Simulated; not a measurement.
**S on Mo(110): change of the work function**

Aim: the work function of Mo(110) at several coverages of S (longbridge site), and the dipole that each adsorbate carries.

Method: plane-wave DFT, PBEsol, built-in PAW, in the first sound run; inputs show where later runs differ.

## (1) Set-up

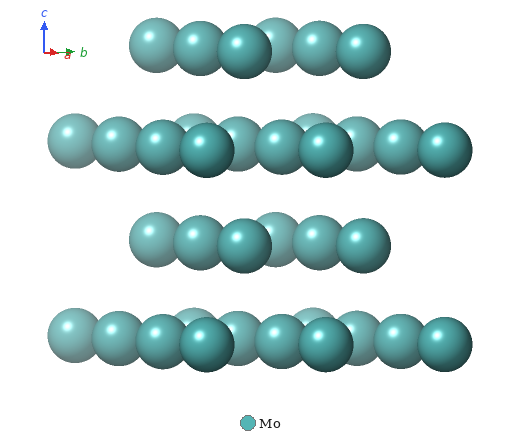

The cell as given, from the side, with the c axis up (molybdenum teal). 3×2×1 cells are drawn. Some periodic images of atoms are drawn too.

The cell holds 4 atoms: 4 Mo. Its edges and angles: a = 2.728 Å, b = 2.728 Å, c = 24.682 Å, α = 90.0°, β = 90.0°, γ = 70.5°. Vacuum lies along c.

## (2) The clean slab

The bare slab comes first, as the zero from which every change is counted. The two lowest layers are held at bulk places and the upper ones relax. The dipole correction removes the false field that a one-sided slab makes across the periodic vacuum, so each face gets a flat vacuum level of its own.

The input, input.yaml:

```yaml
crystal:
  lattice:
    - [2.2273863607, -1.575, 0.0]
    - [2.2273863607, 1.575, 0.0]
    - [0.0, 0.0, 24.6821590822]
  atoms:
    - { symbol: Mo, position: [0.0, 0.0, 0.3646358477] }
    - { symbol: Mo, position: [0.5, 0.5, 0.4548786159] }
    - { symbol: Mo, position: [0.0, 0.0, 0.5451213841] }
    - { symbol: Mo, position: [0.5, 0.5, 0.6353641523] }
kpoints:
  mp_grid: { grid: [12, 12, 1] }
hamiltonian:
  xc: pbesol
scf:
  occupations: { method: fermi_dirac, width: 0.1 }
  convergence: { dr2_threshold: 1.0e-08 }
efield:
  axis: 3
  dipole_correction: true
  ramp_position: 0.97
  ramp_width: 0.06
relax:
  f_tol: 0.02
  max_steps: 60
  constraints: [{ sites: [0, 1] }]
output:
  write_potential: true
  write_density: true
  volumetric_format: npy
```

The run is started by

```
$ dft run input.yaml --threads 4 --pin off --max-ram 6144MiB --backend cpu --events-out ev --progress --plain --runs-dir out
```

Numbers of over 12 decimals in the logs are rounded to 6 here.

The program printed:

```text
Engine: dft, aarch64-unknown-linux-gnu
Pseudopotentials: kind: paw
Pseudopotential: Mo, paw, valence charge 14, recommended cutoff 420 eV (normal), Mo.paw
Functional definition: PBEsol
  exchange = pbesol_x
  correlation = pbesol_c
Crystal: 4 atoms, lattice volume = 173.177 Å³
Basis set: ecut = 420 eV, 3445 PW (Γ), exchange–correlation on 40×40×360 points (8 copies of the dense FFT grid, shifted against one another)
Bands: 34, of which v1, the nominal top of the filled ones, is band 28 counted from 1 (27 counted from 0)
Symmetry: 4 space group operations
k-points: 43 of 144
Non-local potential: Mo, projectors of the file, l = 0: 3, l = 1: 2, l = 2: 2, l = 3: 1
PAW form: soft (Blöchl's): semilocal exchange-correlation on the pseudo side does not see the compensation charge
PAW frozen core: Mo, regenerated for the run's functional, and the local potential with it (the file was generated under x = pbe(κ = 0.804, μ = 0.219515), c = pbe(β = 0.066725))
PAW one-centre angular grid: Mo, 590 points (default); XC on 64 Gauss nodes
Initial density: superposition of atomic densities (neutral atoms: chi_scale 0, normalization atom), corrected by the library's trained network
Initial wavefunctions: pseudopotential atomic-orbital guess
Functional: x = pbesol(κ = 0.804, μ = 0.123457), c = pbesol(β = 0.046)
SCF iter   1: F=—  HF=-19587.096333 eV  |F-HF|=—  |Δ(HF+E_count)|=         —  Δρ=5.16e-3  dr2=1.92e-1  ethr=1.77e-3  p=-0.000 e·Å  D=-4.77e-14 V/Å  ΔV_dip=0.00 eV  dr2_dipole=1.04e-6  V_vac-E_F(+/−)=4.96/4.96 eV  ⟨swp⟩=9.1  Hψ=15884  notcnv=0  defer=5
efield: sawtooth ramp at fractional position 0.9700 (set: `efield.ramp_position`, or a place that a band, a saddle search or an elastic batch's reference lends), width 0.0600; the density the first Hamiltonian is built on has a dipole p = -0.000 e·Å; the dipole correction subtracts the counter field D = -4.77e-14 V/Å, which shifts the + side's vacuum level by +0.00 eV against the − side's; the planar-averaged density in the ramp window peaks in size at 1.4e-5 e/Å³
automatic band count: the SCF goes on with 40 bands, as 34 were too few: the levels above may hold too much charge
preconditioner: auto → LDOS  [metal: Δε(μ)=0.027 eV  Ē_g=5.199 eV  σ=0.100 eV  W_gap=0.07  n_scr=16 (ndim 8)  ℏωp=13.8 eV  f_vac=0.563  D(μ)=3.52/eV (n_scr^D=14)  β→1.0]
SCF iter   2: F=—  HF=-19587.088013 eV  |F-HF|=—  |Δ(HF+E_count)|=   8.32e-3  Δρ=2.93e-3  dr2=3.89e-2  ethr=3.42e-4  p=0.000 e·Å  D=1.08e-6 V/Å  ΔV_dip=-0.00 eV  dr2_dipole=8.32e-7  V_vac-E_F(+/−)=4.82/4.82 eV  ⟨swp⟩=2.0  Hψ=2982  notcnv=0  defer=25
SCF iter   3: F=—  HF=-19587.082901 eV  |F-HF|=—  |Δ(HF+E_count)|=   5.11e-3  Δρ=5.88e-4  dr2=1.77e-3  ethr=6.95e-5  p=0.000 e·Å  D=2.45e-6 V/Å  ΔV_dip=-0.00 eV  dr2_dipole=1.37e-7  V_vac-E_F(+/−)=4.83/4.83 eV  ⟨swp⟩=2.7  Hψ=2851  notcnv=0  defer=25
SCF iter   4: F=—  HF=-19587.082596 eV  |F-HF|=—  |Δ(HF+E_count)|=   3.05e-4  Δρ=1.65e-4  dr2=9.86e-5  ethr=3.17e-6  p=0.000 e·Å  D=5.78e-7 V/Å  ΔV_dip=-0.00 eV  dr2_dipole=3.03e-8  V_vac-E_F(+/−)=4.82/4.82 eV  ⟨swp⟩=2.4  Hψ=2403  notcnv=0  defer=25
SCF iter   5: F=—  HF=-19587.082628 eV  |F-HF|=—  |Δ(HF+E_count)|=   3.15e-5  Δρ=4.51e-5  dr2=7.47e-6  ethr=1.76e-7  p=-0.000 e·Å  D=-3.83e-7 V/Å  ΔV_dip=0.00 eV  dr2_dipole=1.40e-9  V_vac-E_F(+/−)=4.81/4.81 eV  ⟨swp⟩=2.4  Hψ=2602  notcnv=0  defer=25
SCF iter   6: F=—  HF=-19587.082698 eV  |F-HF|=—  |Δ(HF+E_count)|=   7.06e-5  Δρ=1.86e-5  dr2=1.06e-6  ethr=1.33e-8  p=-0.000 e·Å  D=-5.01e-7 V/Å  ΔV_dip=0.00 eV  dr2_dipole=4.67e-11  V_vac-E_F(+/−)=4.81/4.81 eV  ⟨swp⟩=2.5  Hψ=2738  notcnv=0  defer=25
SCF iter   7: F=—  HF=-19587.082699 eV  |F-HF|=—  |Δ(HF+E_count)|=   6.99e-7  Δρ=4.49e-6  dr2=9.43e-8  ethr=1.90e-9  p=-0.000 e·Å  D=-2.86e-7 V/Å  ΔV_dip=0.00 eV  dr2_dipole=1.47e-11  V_vac-E_F(+/−)=4.81/4.81 eV  ⟨swp⟩=2.1  Hψ=2248  notcnv=0  defer=25
SCF iter   8: F=—  HF=-19587.082699 eV  |F-HF|=—  |Δ(HF+E_count)|=   8.70e-8  Δρ=2.32e-6  dr2=1.77e-8  ethr=1.79e-11  p=-0.000 e·Å  D=-1.10e-7 V/Å  ΔV_dip=0.00 eV  dr2_dipole=2.32e-12  V_vac-E_F(+/−)=4.81/4.81 eV  ⟨swp⟩=10.9  Hψ=11637  notcnv=0
SCF iter   9: F=-19587.082699 eV  HF=-19587.082699 eV  |F-HF|=2.46e-9  |Δ(HF+E_count)|=   1.26e-8  Δρ=5.74e-7  dr2=1.01e-9  ethr=1.79e-11  p=-0.000 e·Å  D=-3.88e-8 V/Å  ΔV_dip=0.00 eV  dr2_dipole=5.86e-15  V_vac-E_F(+/−)=4.80/4.80 eV  ⟨swp⟩=9.6  Hψ=10279  notcnv=0
SCF 1 converged in 9 iterations: F = -19587.082699 eV  dr2 = 1.01e-9
  greatest PAW one-centre occupation: 0.999 electrons in one spin orbital (limit 2), on the Mo atom at site 3 (counted from 0), in its partial waves of l = 0
relax step   1: F+E_penalty+E_count = -19587.08269918 eV  Δ(F+E_penalty+E_count) = +0.000e0 eV  max|allowed force component| = 8.637e-1 eV/Å  Δτ_max = 0.0000 Å  (9 SCF iters, accepted)
Bands: 40, of which v1, the nominal top of the filled ones, is band 28 counted from 1 (27 counted from 0)
Initial density: handed on by an earlier stage of this run
Initial wavefunctions: those handed on with the density
iter 1 solved again at ethr=1.44e-3 eV; its pass at ethr=3.10e-3 eV (dr2=8.08e-1 eV) is discarded
SCF iter   1: F=—  HF=-19587.180170 eV  |F-HF|=—  |Δ(HF+E_count)|=         —  Δρ=1.24e-2  dr2=7.97e-1  ethr=1.44e-3  p=0.000 e·Å  D=3.82e-7 V/Å  ΔV_dip=-0.00 eV  dr2_dipole=4.09e-2  V_vac-E_F(+/−)=4.82/4.82 eV  ⟨swp⟩=1.4  Hψ=7016  notcnv=0  defer=24
efield: sawtooth ramp at fractional position 0.9700 (set: `efield.ramp_position`, or a place that a band, a saddle search or an elastic batch's reference lends), width 0.0600; the density the first Hamiltonian is built on has a dipole p = 0.000 e·Å; the dipole correction subtracts the counter field D = 3.82e-7 V/Å, which shifts the + side's vacuum level by -0.00 eV against the − side's; the planar-averaged density in the ramp window peaks in size at 2.3e-6 e/Å³
preconditioner: auto → LDOS  [metal: Δε(μ)=0.015 eV  Ē_g=5.341 eV  σ=0.100 eV  W_gap=0.04  n_scr=16 (ndim 8)  ℏωp=13.8 eV  f_vac=0.571  D(μ)=3.65/eV (n_scr^D=14)  β→1.0]
SCF iter   2: F=—  HF=-19587.135669 eV  |F-HF|=—  |Δ(HF+E_count)|=   4.45e-2  Δρ=5.20e-3  dr2=1.60e-1  ethr=1.42e-3  p=0.009 e·Å  D=8.91e-3 V/Å  ΔV_dip=-0.22 eV  dr2_dipole=1.33e-3  V_vac-E_F(+/−)=4.60/4.82 eV  ⟨swp⟩=2.3  Hψ=2699  notcnv=0  defer=24
SCF iter   3: F=—  HF=-19587.122923 eV  |F-HF|=—  |Δ(HF+E_count)|=   1.27e-2  Δρ=2.32e-3  dr2=3.07e-2  ethr=2.86e-4  p=0.007 e·Å  D=7.54e-3 V/Å  ΔV_dip=-0.19 eV  dr2_dipole=2.57e-4  V_vac-E_F(+/−)=4.64/4.83 eV  ⟨swp⟩=2.7  Hψ=3205  notcnv=0  defer=27
[...]
SCF iter   4: F=—  HF=-19587.141877 eV  |F-HF|=—  |Δ(HF+E_count)|=   6.66e-4  Δρ=1.46e-4  dr2=7.78e-5  ethr=5.79e-6  p=0.006 e·Å  D=6.68e-3 V/Å  ΔV_dip=-0.16 eV  dr2_dipole=2.67e-6  V_vac-E_F(+/−)=4.66/4.83 eV  ⟨swp⟩=3.1  Hψ=2860  notcnv=0  defer=26
SCF iter   5: F=—  HF=-19587.141881 eV  |F-HF|=—  |Δ(HF+E_count)|=   4.51e-6  Δρ=4.76e-5  dr2=8.58e-6  ethr=1.39e-7  p=0.006 e·Å  D=6.41e-3 V/Å  ΔV_dip=-0.16 eV  dr2_dipole=5.10e-7  V_vac-E_F(+/−)=4.67/4.83 eV  ⟨swp⟩=2.4  Hψ=2528  notcnv=0  defer=26
SCF iter   6: F=—  HF=-19587.141956 eV  |F-HF|=—  |Δ(HF+E_count)|=   7.47e-5  Δρ=1.29e-5  dr2=8.98e-7  ethr=1.53e-8  p=0.006 e·Å  D=6.23e-3 V/Å  ΔV_dip=-0.15 eV  dr2_dipole=3.49e-8  V_vac-E_F(+/−)=4.67/4.83 eV  ⟨swp⟩=2.2  Hψ=2298  notcnv=0  defer=26
SCF iter   7: F=—  HF=-19587.141956 eV  |F-HF|=—  |Δ(HF+E_count)|=   8.33e-8  Δρ=5.12e-6  dr2=7.92e-8  ethr=1.60e-9  p=0.006 e·Å  D=6.18e-3 V/Å  ΔV_dip=-0.15 eV  dr2_dipole=1.26e-11  V_vac-E_F(+/−)=4.68/4.83 eV  ⟨swp⟩=2.6  Hψ=2856  notcnv=0  defer=26
SCF iter   8: F=—  HF=-19587.141956 eV  |F-HF|=—  |Δ(HF+E_count)|=   4.57e-8  Δρ=1.82e-6  dr2=1.44e-8  ethr=1.79e-11  p=0.006 e·Å  D=6.16e-3 V/Å  ΔV_dip=-0.15 eV  dr2_dipole=3.66e-10  V_vac-E_F(+/−)=4.68/4.83 eV  ⟨swp⟩=10.9  Hψ=11838  notcnv=0
SCF iter   9: F=-19587.141956 eV  HF=-19587.141956 eV  |F-HF|=1.49e-9  |Δ(HF+E_count)|=   1.57e-8  Δρ=6.35e-7  dr2=1.25e-9  ethr=1.79e-11  p=0.006 e·Å  D=6.15e-3 V/Å  ΔV_dip=-0.15 eV  dr2_dipole=1.28e-11  V_vac-E_F(+/−)=4.68/4.83 eV  ⟨swp⟩=9.7  Hψ=10239  notcnv=0
SCF 3 converged in 9 iterations: F = -19587.141956 eV  dr2 = 1.25e-9
relax step   3: F+E_penalty+E_count = -19587.14195601 eV  Δ(F+E_penalty+E_count) = -2.524e-2 eV  max|allowed force component| = 9.321e-2 eV/Å  Δτ_max = 0.0396 Å  (9 SCF iters, accepted)
[...]
relax step   4: F+E_penalty+E_count = -19587.14108676 eV  Δ(F+E_penalty+E_count) = +8.692e-4 eV  max|allowed force component| = 1.090e-1 eV/Å  Δτ_max = 0.0455 Å  (9 SCF iters, rejected (line search))
SCF iter   1: F=—  HF=-19587.145039 eV  |F-HF|=—  |Δ(HF+E_count)|=         —  Δρ=2.50e-3  dr2=4.95e-2  ethr=7.28e-4  p=0.005 e·Å  D=5.71e-3 V/Å  ΔV_dip=-0.14 eV  dr2_dipole=9.44e-3  V_vac-E_F(+/−)=4.68/4.82 eV  ⟨swp⟩=3.1  Hψ=3068  notcnv=0  defer=26
efield: sawtooth ramp at fractional position 0.9700 (set: `efield.ramp_position`, or a place that a band, a saddle search or an elastic batch's reference lends), width 0.0600; the density the first Hamiltonian is built on has a dipole p = 0.005 e·Å; the dipole correction subtracts the counter field D = 5.71e-3 V/Å, which shifts the + side's vacuum level by -0.14 eV against the − side's; the planar-averaged density in the ramp window peaks in size at 3.4e-6 e/Å³
preconditioner: auto → LDOS  [metal: Δε(μ)=0.030 eV  Ē_g=5.281 eV  σ=0.100 eV  W_gap=0.08  n_scr=16 (ndim 8)  ℏωp=13.8 eV  f_vac=0.568  D(μ)=3.49/eV (n_scr^D=14)  β→1.0]
SCF iter   2: F=—  HF=-19587.143360 eV  |F-HF|=—  |Δ(HF+E_count)|=   1.68e-3  Δρ=9.03e-4  dr2=3.81e-3  ethr=8.84e-5  p=0.006 e·Å  D=6.06e-3 V/Å  ΔV_dip=-0.15 eV  dr2_dipole=2.94e-5  V_vac-E_F(+/−)=4.68/4.83 eV  ⟨swp⟩=1.3  Hψ=2078  notcnv=0  defer=26
SCF iter   3: F=—  HF=-19587.142879 eV  |F-HF|=—  |Δ(HF+E_count)|=   4.81e-4  Δρ=3.60e-4  dr2=5.03e-4  ethr=6.81e-6  p=0.006 e·Å  D=6.09e-3 V/Å  ΔV_dip=-0.15 eV  dr2_dipole=6.69e-7  V_vac-E_F(+/−)=4.67/4.82 eV  ⟨swp⟩=2.1  Hψ=2345  notcnv=0  defer=26
SCF iter   4: F=—  HF=-19587.142810 eV  |F-HF|=—  |Δ(HF+E_count)|=   6.86e-5  Δρ=4.80e-5  dr2=7.05e-6  ethr=8.98e-7  p=0.006 e·Å  D=5.97e-3 V/Å  ΔV_dip=-0.15 eV  dr2_dipole=5.62e-8  V_vac-E_F(+/−)=4.68/4.82 eV  ⟨swp⟩=2.3  Hψ=2563  notcnv=0  defer=26
SCF iter   5: F=—  HF=-19587.142888 eV  |F-HF|=—  |Δ(HF+E_count)|=   7.81e-5  Δρ=2.09e-5  dr2=1.74e-6  ethr=1.26e-8  p=0.006 e·Å  D=5.90e-3 V/Å  ΔV_dip=-0.15 eV  dr2_dipole=2.47e-8  V_vac-E_F(+/−)=4.68/4.82 eV  ⟨swp⟩=3.0  Hψ=3366  notcnv=0  defer=26
SCF iter   6: F=—  HF=-19587.142889 eV  |F-HF|=—  |Δ(HF+E_count)|=   2.78e-7  Δρ=9.24e-6  dr2=3.39e-7  ethr=3.11e-9  p=0.006 e·Å  D=5.85e-3 V/Å  ΔV_dip=-0.14 eV  dr2_dipole=2.00e-8  V_vac-E_F(+/−)=4.68/4.82 eV  ⟨swp⟩=2.1  Hψ=2272  notcnv=0  defer=26
SCF iter   7: F=—  HF=-19587.142889 eV  |F-HF|=—  |Δ(HF+E_count)|=   1.61e-7  Δρ=2.91e-6  dr2=4.44e-8  ethr=6.05e-10  p=0.006 e·Å  D=5.81e-3 V/Å  ΔV_dip=-0.14 eV  dr2_dipole=1.18e-8  V_vac-E_F(+/−)=4.68/4.82 eV  ⟨swp⟩=2.3  Hψ=2364  notcnv=0  defer=26
SCF iter   8: F=-19587.142889 eV  HF=-19587.142889 eV  |F-HF|=1.71e-9  |Δ(HF+E_count)|=   1.13e-8  Δρ=8.58e-7  dr2=3.02e-9  ethr=1.79e-11  p=0.006 e·Å  D=5.78e-3 V/Å  ΔV_dip=-0.14 eV  dr2_dipole=8.90e-11  V_vac-E_F(+/−)=4.68/4.82 eV  ⟨swp⟩=10.7  Hψ=11491  notcnv=0
SCF 5 converged in 8 iterations: F = -19587.142889 eV  dr2 = 3.02e-9
relax step   5: F+E_penalty+E_count = -19587.14288878 eV  Δ(F+E_penalty+E_count) = -9.328e-4 eV  max|allowed force component| = 2.176e-3 eV/Å  Δτ_max = 0.0200 Å  (8 SCF iters, accepted)
NSCF: frozen V_eff on 43 k-points
the band table was solved once a step of the walk had ended and its energy, with any forces and stress, was formed, with the checks that follow a solve (8484 applications of the Hamiltonian). They found nothing against the state; the energy, forces and stress were not computed again (output.eigenvalues in the input reference)
SCF converged after 8 iterations
Free energy (F): -19587.142889 eV
Harris-Foulkes:  -19587.142889 eV  (|F-HF|=1.71e-9)
Internal energy: -19587.027012 eV  (E = F + TS)
E sigma→0 (E₀):  -19587.084951 eV
Entropy (-TS):   -0.115876 eV (-28.969 meV/atom)
Fermi energy:    4.626694 eV
Dipole field:    D = 0.005768 V/Å  (p = 0.005520 e·Å, saw-weighted, corrected)
Work function:   Φ+ = 4.6820 eV   Φ− = 4.8244 eV
Levels:          The Fermi level and band energies are counted from a zero that moves with the ramp; work functions are not
--- Per-component energies (eV) ---
  E_band       = -1134.287847
  E_kinetic    = 1759.215541
  E_local      = -74079.019545  (includes V_loc(G=0)·N_el)
  E_nonlocal   = 580.693787
  E_hartree    = 36047.469343
  E_xc         = -725.907299
  E_vxc        = -908.952693  (∫ρ·V_xc dr)
  E_paw        = -12575.652614  (= ΣΔE_a)
  E_vpaw       = -581.188379  (= ΣTr[D̂ρ^β])
  E_aug_tail   = 0.000153  (compensation charges beyond the density's cutoff)
  E_efield     = 0.000016  (sawtooth field / dipole correction)
  E_vefield    = 0.013606  (∫n·V_field dr)
  E_ewald      = 29405.336407
  E_core_change = 0.837197  (= ΣΔE_core)
  E_smearing   = -0.115876  (= −TS)
  E_closure    = -0.000000  (closes the sum)
  Σ components = -19587.142889   (vs F -19587.142889, Δ=0.00e0)
--- Forces (eV/Å), atoms counted from 1 ---
  atom   1  Mo     0.00000000     0.00000000     0.78435733
  atom   2  Mo     0.00000000    -0.00000000    -0.78735870
  atom   3  Mo     0.00000000     0.00000000     0.00082670
  atom   4  Mo     0.00000000     0.00000000     0.00217619
  max |Σ_I F_I| component: 1.53e-6 eV/Å
--- Band table (eV; the first three rows and the last of 43) ---
  k-point 0: bands = [... 24 lower, 3.1613, 3.3099, 3.4086, 3.4849, 4.7684, 4.9599, 5.7612, 5.7845, ... 8 higher]
  k-point 1: bands = [... 24 lower, 3.0472, 3.1434, 3.4464, 3.7923, 4.4346, 5.0990, 5.3697, 5.6171, ... 8 higher]
  k-point 2: bands = [... 24 lower, 2.8054, 2.9546, 3.5825, 3.9074, 4.3669, 4.5242, 5.4785, 5.5737, ... 8 higher]
  k-point 42: bands = [... 24 lower, 3.0912, 5.1674, 5.2013, 5.4359, 5.6948, 6.1601, 7.2796, 7.6667, ... 8 higher]
--- Relaxed structure (5 steps of the walk, 4 accepted, 0 SCFs on fresh bases) ---
  F+E_penalty+E_count = -19587.14288878 eV   max|allowed force component| = 2.176e-3 eV/Å
  atoms:
    - { symbol: Mo, position: [0.0, 0.0, 0.364636] }
    - { symbol: Mo, position: [0.500000, 0.500000, 0.454879] }
    - { symbol: Mo, position: [3.6992343100972386e-19, -3.6992343100972386e-19, 0.544271] }
    - { symbol: Mo, position: [0.500000, 0.500000, 0.629404] }
```

It took 31 s on 4 threads of Arm Neoverse V2, shared host; peak memory 0.58 GiB; 2 min of CPU time.

The steps of the relaxation:

| step | energy less that of the first step (eV) | largest force component (eV/Å) |
| --- | --- | --- |
| 1 | 0.0000 | 0.8637 |
| 2 | -0.0340 | 0.7721 |
| 3 | -0.0593 | 0.0932 |
| 4 | -0.0584 | 0.1090 |
| 5 | -0.0602 | 0.0022 |

Relaxation step 4 was tried and not accepted.

Forces are held to the 4 operations that the run works with; a distortion that breaks them can't arise in this run.

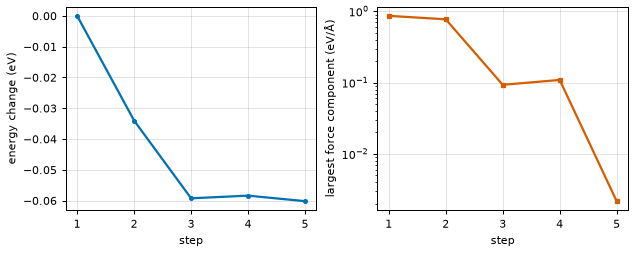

Energy and largest force along the relaxation.

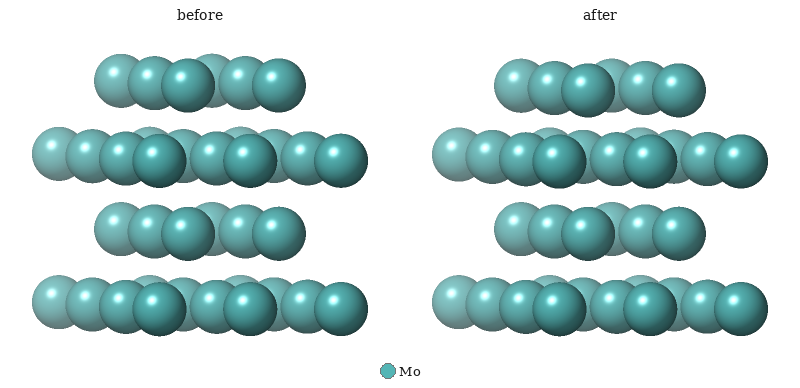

The structure before and after the relaxation, drawn at the same scale.

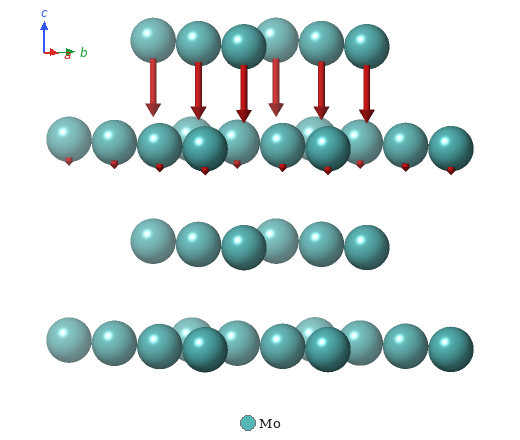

Displacements in the relaxation, exaggerated; the longest in the cell stands for 0.15 Å. 3×2×1 cells are drawn. Some periodic images of atoms are drawn too.

The atoms that moved most (Å):

| atom | dx | dy | dz | length |
| --- | --- | --- | --- | --- |
| Mo4 | 0.000 | 0.000 | -0.147 | 0.147 |
| Mo3 | 0.000 | 0.000 | -0.021 | 0.021 |

Final coordinates:

```xyz
4
Lattice="2.2274 -1.5750 0.0000 2.2274 1.5750 0.0000 0.0000 0.0000 24.6822" Properties=species:S:1:pos:R:3
Mo    0.0000    0.0000    9.0000
Mo    2.2274    0.0000   11.2274
Mo    0.0000    0.0000   13.4338
Mo    2.2274    0.0000   15.5350
```

Numbers from this step:

```yaml
energy_at_zero_smearing: -19587.0850 eV
work_function_upper_face: 4.682 eV
work_function_lower_face: 4.824 eV
dipole_along_the_normal: 0.005520 e·Å
step_between_the_vacuum_levels: -0.1424 eV
```

Running mean over 2.227 Å of the planar mean; the ramp of the sawtooth is left out. Electron's electrostatic potential energy less the Fermi level against z:

```csv
z (Å),electron's electrostatic potential energy less the Fermi level (eV)
4,4.82
6,4.69
8,-5.88
10,-12.6
12,-13.1
14,-13.8
16,-11.0
18,4.19
20,4.68
```

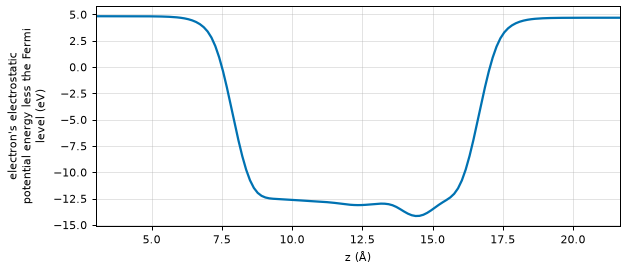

Electron's electrostatic potential energy less the Fermi level, plotted against z.

The relaxation took 5 steps and lowered the energy by 0.060 eV; the largest force on the free atoms ends at 0.0022 eV/Å.

The work function of the upper face is 4.68 eV.

[end of part 1 of 6]

[Logs are printed without paths, hosts, clocks, repeated set-up lines and the standing remarks that a program may print on its own settings, such as how far it seeks lower states.]

[Hosts, paths, dates, database ids (printed as entryN), source tags and the programs' standing remarks are cut or masked in the printed files.]

[Maps of the electrostatic potential energy from the program leave out the sawtooth potential of an applied field or a dipole correction, so their vacuum need not be flat; planar profiles and work functions include it.]
